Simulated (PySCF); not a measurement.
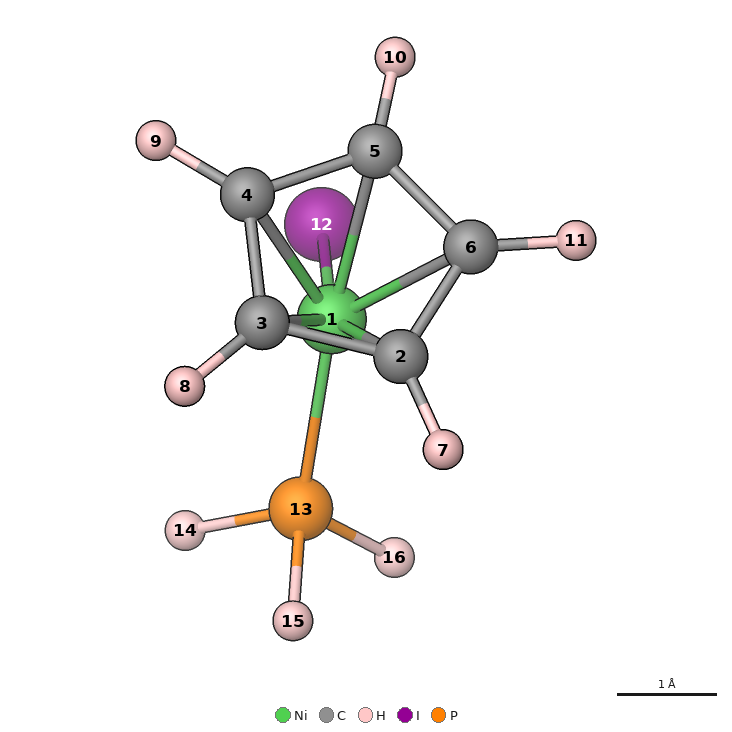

Orthographic view. Atoms fade into the background with distance from the viewer. The species is neutral and a spin singlet. Computed geometry: PBE0-D3(BJ)/def2-SVP optimisation. No frequency run is at hand to confirm it as a minimum.

List the bonded neighbours of every atom.

Ni1: C2, C3, C4, C5, C6, I12, P13
C2: Ni1, C3, C6, H7
C3: Ni1, C2, C4, H8
C4: Ni1, C3, C5, H9
C5: Ni1, C4, C6, H10
C6: Ni1, C2, C5, H11
I12: Ni1
P13: Ni1, H14, H15, H16
(terminal hydrogens appear only as neighbours)

Time and hardware: the PBE0-D3(BJ)/def2-SVP geometry optimisation behind this needed 25 min of wall time on one thread of Intel Xeon at 2.5 GHz. Shared host.
